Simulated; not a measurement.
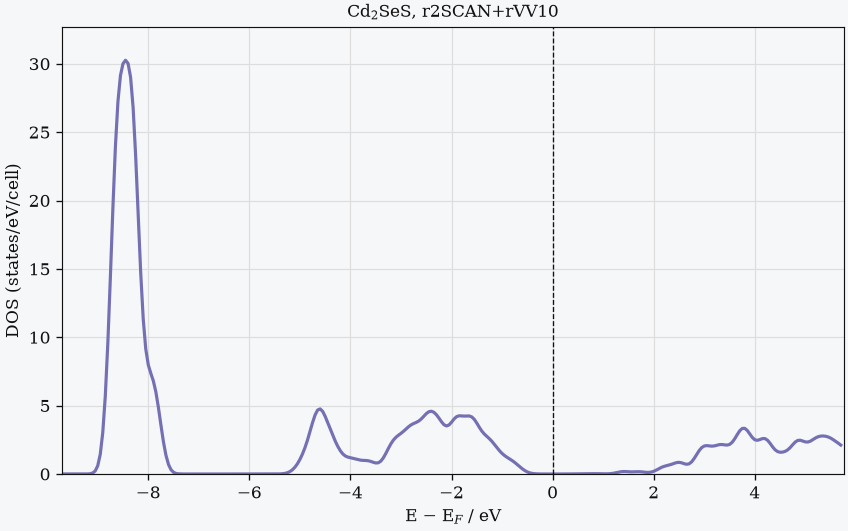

Density of states. Energies are counted from the Fermi level. The curve is built from the levels of the k mesh with Gaussians 0.3 eV wide, which also blur the band edges.

Structure: Cd2SeS, space group R3m (No. 160), 4 atoms in the cell, Ga2AsP-160 type type.

Method: DFT, r2SCAN+rVV10, plane waves, PAW, no spin polarisation, 8×8×8 k mesh, Fermi-Dirac smearing of 0.03 eV.

Question: Metal or insulator, going by the density of states?

Answer: There is a gap; over the k points computed it is 1.12 eV (direct among those points).

Question: Where is the tallest peak of the filled states in the window?

Answer: Within the window shown, the tallest peak of the filled states lies 7.9 eV under the valence-band top, at about 30 states per eV and cell.

Question: How wide is the upper valence band?

Answer: The upper group of valence states starts about 4.5 eV under the valence-band top (which lies at −0.6 eV on this axis), with a gap beneath it; it holds about 12 electrons a cell.

The r2SCAN+rVV10 single point behind this (4 atoms in its input) took 85 s on 2 threads of Intel Xeon at 2.5 GHz (Skylake/Cascade Lake). Command: `dft run input.yaml --threads 2 --pin off --max-ram 2211MiB --backend cpu --events-out ev --progress --plain --runs-dir out`. The host was shared, and the program was a development build.
